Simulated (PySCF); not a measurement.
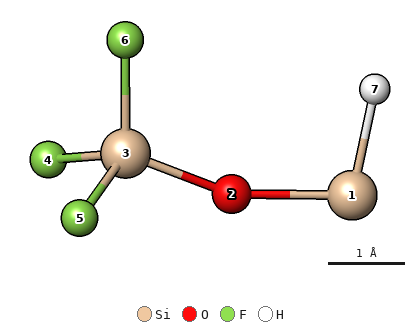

**Figure 1.** The structure as given in the input (ball-and-stick view, seen at a tilt; atoms are numbered from 1 in the order of the input). Bond lengths as drawn: F–Si 1.57 to 1.59 Å, H–Si 1.48 Å and O–Si 1.56 to 1.63 Å.

**Si2HOF3: geometry relaxation**

- system: Si2HOF3
- method: PBE0-D3(BJ)/def2-SVP geometry optimisation, gas phase (PySCF 2.14.0)

**Output**
```
step   0  E = -953.46958829  max force = 0.045837
step   1  E = -953.47595329  max force = 0.006074
step   2  E = -953.47630229  max force = 0.002258
step   3  E = -953.47632870  max force = 0.000888
step   4  E = -953.47634126  max force = 0.000690
step   5  E = -953.47636449  max force = 0.001369
step   6  E = -953.47638759  max force = 0.001789
step   7  E = -953.47643255  max force = 0.001634
step   8  E = -953.47649707  max force = 0.000990
step   9  E = -953.47655676  max force = 0.000832
step  10  E = -953.47658040  max force = 0.000973
step  11  E = -953.47659284  max force = 0.000621
step  12  E = -953.47659831  max force = 0.000282
optimisation converged
```

**Trajectory as extended XYZ (Å, eV, eV/Å), 13 frames, from step=0 to step=12**
```
7
Properties=species:S:1:pos:R:3:forces:R:3 step=0 energy=-25945.22903
Si   -1.8114    1.2902   -0.5229   -1.5940   1.2899  -1.0967
O    -0.4415    0.4167   -0.5750   -0.3276   0.2565  -0.5987
Si    0.7403   -0.4771   -0.0940    2.3571  -0.7820   0.8646
F     0.7609   -1.8745   -0.8123   -0.1918  -0.8286  -0.5204
F     2.1337    0.2238   -0.4101    0.1221   0.2096  -0.1014
F     0.7476   -0.7648    1.4657   -0.2488   0.0074   0.4265
H    -2.0990    1.1518    0.9258   -0.1170  -0.1527   1.0262
7
Properties=species:S:1:pos:R:3:forces:R:3 step=1 energy=-25945.40223
Si   -1.8355    1.3191   -0.5662    0.2663  -0.2026   0.1258
O    -0.4202    0.3930   -0.5715   -0.3123   0.3114  -0.2455
Si    0.8157   -0.5175   -0.0957   -0.1964  -0.0747   0.0598
F     0.7702   -1.9156   -0.8627    0.1190   0.0485   0.0846
F     2.1948    0.2114   -0.4176    0.0258  -0.0827   0.0584
F     0.7236   -0.7940    1.4737    0.1703  -0.0543  -0.0622
H    -2.1017    1.1599    0.9491   -0.0727   0.0544  -0.0208
7
Properties=species:S:1:pos:R:3:forces:R:3 step=2 energy=-25945.41172
Si   -1.8363    1.3212   -0.5615    0.0692  -0.0399  -0.0160
O    -0.4268    0.3959   -0.5751   -0.1161   0.0862  -0.0388
Si    0.8092   -0.5203   -0.0977   -0.0100  -0.0613   0.0542
F     0.7900   -1.9186   -0.8619   -0.0095   0.0189   0.0100
F     2.1930    0.2011   -0.4135    0.0254   0.0250   0.0016
F     0.7538   -0.8127    1.4694    0.0146  -0.0123  -0.0192
H    -2.1359    1.1897    0.9494    0.0264  -0.0166   0.0081
7
Properties=species:S:1:pos:R:3:forces:R:3 step=3 energy=-25945.41244
Si   -1.8378    1.3207   -0.5621    0.0219  -0.0156   0.0230
O    -0.4305    0.3973   -0.5794   -0.0125   0.0143  -0.0457
Si    0.8047   -0.5196   -0.0977    0.0117  -0.0214   0.0304
F     0.7889   -1.9168   -0.8633   -0.0146   0.0054  -0.0041
F     2.1891    0.2041   -0.4089    0.0049   0.0173   0.0003
F     0.7508   -0.8166    1.4681   -0.0062  -0.0046  -0.0077
H    -2.1182    1.1873    0.9524   -0.0052   0.0046   0.0037
7
Properties=species:S:1:pos:R:3:forces:R:3 step=4 energy=-25945.41278
Si   -1.8383    1.3182   -0.5587   -0.0115   0.0076   0.0240
O    -0.4315    0.3968   -0.5837    0.0213  -0.0110  -0.0355
Si    0.8030   -0.5204   -0.0993    0.0171   0.0027   0.0154
F     0.7880   -1.9154   -0.8683   -0.0045   0.0006  -0.0083
F     2.1868    0.2076   -0.4051   -0.0095  -0.0009   0.0028
F     0.7458   -0.8220    1.4653   -0.0080  -0.0033  -0.0010
H    -2.1067    1.1916    0.9588   -0.0050   0.0042   0.0026
7
Properties=species:S:1:pos:R:3:forces:R:3 step=5 energy=-25945.41341
Si   -1.8415    1.3126   -0.5445   -0.0635   0.0466   0.0231
O    -0.4347    0.3958   -0.5965    0.0704  -0.0530  -0.0126
Si    0.7978   -0.5228   -0.1058    0.0082   0.0446  -0.0115
F     0.7881   -1.9111   -0.8860    0.0150  -0.0061  -0.0140
F     2.1805    0.2151   -0.3944   -0.0202  -0.0294   0.0041
F     0.7284   -0.8378    1.4551   -0.0089  -0.0027   0.0115
H    -2.0717    1.2046    0.9812   -0.0011  -0.0001  -0.0006
7
Properties=species:S:1:pos:R:3:forces:R:3 step=6 energy=-25945.41404
Si   -1.8460    1.3090   -0.5220   -0.0847   0.0663   0.0221
O    -0.4388    0.3967   -0.6121    0.0920  -0.0760   0.0037
Si    0.7907   -0.5250   -0.1158   -0.0085   0.0682  -0.0289
F     0.7891   -1.9047   -0.9106    0.0261  -0.0091  -0.0165
F     2.1737    0.2205   -0.3827   -0.0180  -0.0426   0.0031
F     0.7051   -0.8567    1.4406   -0.0082  -0.0020   0.0193
H    -2.0269    1.2166    1.0117    0.0014  -0.0048  -0.0028
7
Properties=species:S:1:pos:R:3:forces:R:3 step=7 energy=-25945.41527
Si   -1.8511    1.3102   -0.4711   -0.0786   0.0731   0.0182
O    -0.4456    0.4040   -0.6403    0.0840  -0.0810   0.0159
Si    0.7762   -0.5270   -0.1373   -0.0287   0.0729  -0.0404
F     0.7880   -1.8907   -0.9589    0.0304  -0.0090  -0.0135
F     2.1632    0.2230   -0.3650   -0.0043  -0.0434   0.0009
F     0.6596   -0.8883    1.4104   -0.0063   0.0000   0.0239
H    -1.9432    1.2251    1.0712    0.0035  -0.0127  -0.0050
7
Properties=species:S:1:pos:R:3:forces:R:3 step=8 energy=-25945.41702
Si   -1.8462    1.3264   -0.4108   -0.0322   0.0509   0.0090
O    -0.4488    0.4220   -0.6683    0.0303  -0.0458   0.0142
Si    0.7599   -0.5257   -0.1615   -0.0336   0.0393  -0.0284
F     0.7772   -1.8753   -1.0061    0.0221  -0.0058  -0.0043
F     2.1573    0.2133   -0.3542    0.0110  -0.0240  -0.0008
F     0.6111   -0.9101    1.3782   -0.0015   0.0009   0.0162
H    -1.8635    1.2058    1.1317    0.0039  -0.0156  -0.0059
7
Properties=species:S:1:pos:R:3:forces:R:3 step=9 energy=-25945.41865
Si   -1.8224    1.3668   -0.3358    0.0352   0.0050  -0.0099
O    -0.4461    0.4567   -0.6985   -0.0428   0.0176   0.0166
Si    0.7395   -0.5205   -0.1901   -0.0187  -0.0245   0.0030
F     0.7490   -1.8597   -1.0515    0.0000  -0.0002   0.0052
F     2.1567    0.1858   -0.3533    0.0192   0.0137  -0.0036
F     0.5565   -0.9179    1.3435    0.0071  -0.0020  -0.0060
H    -1.7863    1.1451    1.1947   -0.0001  -0.0096  -0.0052
7
Properties=species:S:1:pos:R:3:forces:R:3 step=10 energy=-25945.41929
Si   -1.8111    1.3869   -0.3432    0.0500  -0.0184  -0.0119
O    -0.4387    0.4634   -0.6887   -0.0426   0.0318  -0.0002
Si    0.7436   -0.5201   -0.1863   -0.0100  -0.0305   0.0155
F     0.7374   -1.8663   -1.0369   -0.0105   0.0063   0.0024
F     2.1650    0.1732   -0.3688    0.0064   0.0171   0.0017
F     0.5736   -0.9039    1.3525    0.0088  -0.0027  -0.0097
H    -1.8229    1.1232    1.1805   -0.0021  -0.0036   0.0022
7
Properties=species:S:1:pos:R:3:forces:R:3 step=11 energy=-25945.41963
Si   -1.7918    1.4135   -0.3262    0.0320  -0.0171  -0.0116
O    -0.4321    0.4787   -0.6890   -0.0279   0.0236   0.0028
Si    0.7396   -0.5199   -0.1906    0.0122  -0.0240   0.0102
F     0.7165   -1.8661   -1.0409   -0.0160   0.0045   0.0011
F     2.1676    0.1584   -0.3795    0.0012   0.0161   0.0040
F     0.5743   -0.9009    1.3493    0.0017  -0.0037  -0.0115
H    -1.8271    1.0927    1.1859   -0.0031   0.0005   0.0049
7
Properties=species:S:1:pos:R:3:forces:R:3 step=12 energy=-25945.41978
Si   -1.7830    1.4240   -0.3250    0.0021  -0.0013  -0.0048
O    -0.4283    0.4833   -0.6846   -0.0029   0.0035   0.0060
Si    0.7401   -0.5212   -0.1899    0.0145  -0.0023  -0.0033
F     0.7057   -1.8670   -1.0402   -0.0063   0.0016  -0.0018
F     2.1689    0.1543   -0.3846   -0.0032   0.0006   0.0041
F     0.5819   -0.9024    1.3504   -0.0032  -0.0031  -0.0033
H    -1.8384    1.0853    1.1829   -0.0009   0.0009   0.0031
```

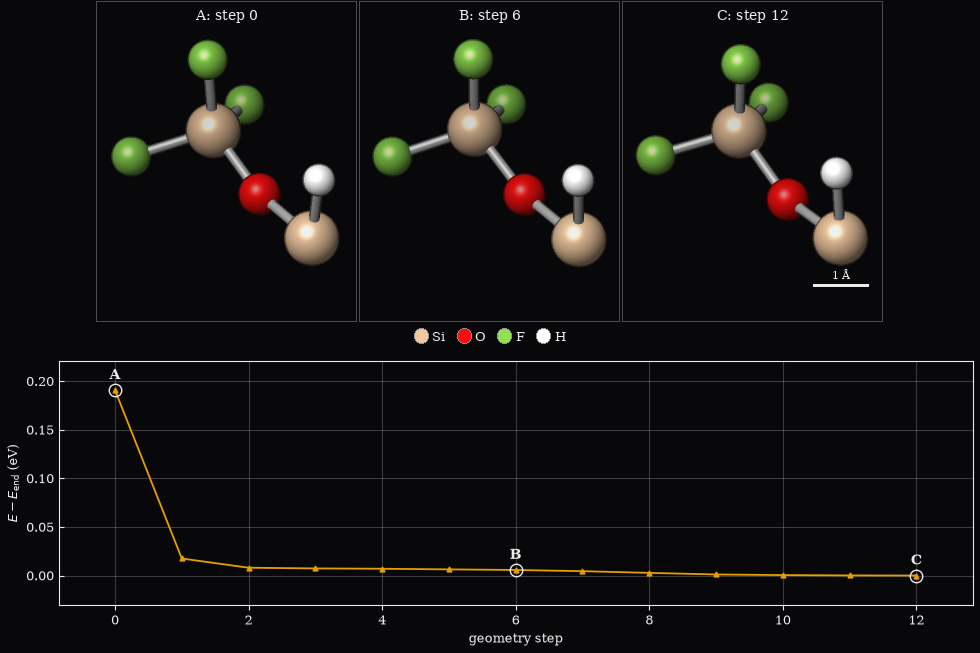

**Figure 2.** Frames of the relaxation (ball-and-stick view, seen at a tilt) above the curves, on which the letters mark them (steps are counted from 0).

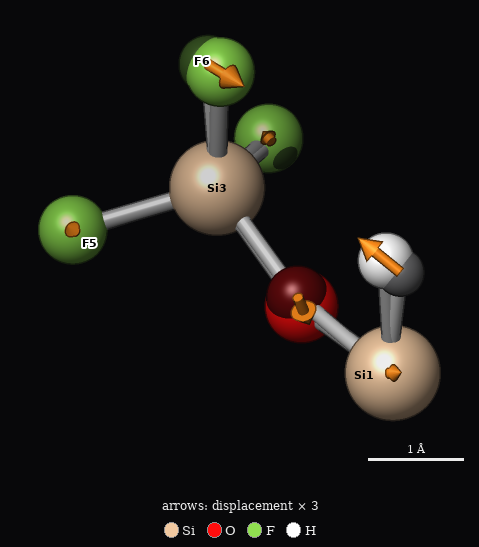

**Figure 3.** Start (faint) and end (solid) with the displacements as orange arrows, magnified 3 times (ball-and-stick view, seen at a tilt). The two geometries are laid on each other by the best rigid fit. The atom that moves furthest after the best rigid fit is H7 (0.20 Å). Largest moves by element: H 0.20 Å, F 0.18 Å, O 0.16 Å, Si 0.06 Å. Among the contacts that change: Si1–H7 1.483 → 1.546 Å, Si1–O2 1.626 → 1.688 Å, O2–Si3 1.558 → 1.618 Å, Si3–F4 1.571 → 1.592 Å. Among the angles that change: Si1–O2–Si3 159.7° → 149.3°, O2–Si3–F6 114.3° → 111.8°, F5–Si3–F6 105.7° → 108.0°. The energy falls by 0.191 eV in 12 geometry steps. The largest force component goes from 2.4 to 0.015 eV/Å. (Atoms are counted from 1 in the order of the input.)

The run was set up as follows.

**Input file**
```
{"job": {"xc": "PBE0", "basis": "def2-SVP", "d3": "d3bj", "grid": 2, "kind": "geom", "shake": 0.01}, "charge": 0, "multiplicity": 1}
Si    -1.811435     1.290160    -0.522845
O     -0.441554     0.416671    -0.575026
Si     0.740342    -0.477082    -0.094029
F      0.760920    -1.874528    -0.812343
F      2.133723     0.223828    -0.410072
F      0.747634    -0.764835     1.465694
H     -2.099011     1.151782     0.925773
```

The first line tells a small driver script what to run in PySCF; the rest is the geometry in Å.

Launch command:
```bash
OMP_NUM_THREADS=1 python <driver script> task.json out
```

**Key numbers**

| quantity | value |
| --- | --- |
| outcome | converged |
| total energy | −953.476598 hartree |
| dipole moment | 1.59 D |
| point group | C1 |
| hardware | 1 CPU thread, shared host |
| wall time | 53 s |
| peak memory | 0.49 GiB |

Hardware: one thread of Arm Neoverse V2. The machine was shared with other jobs.
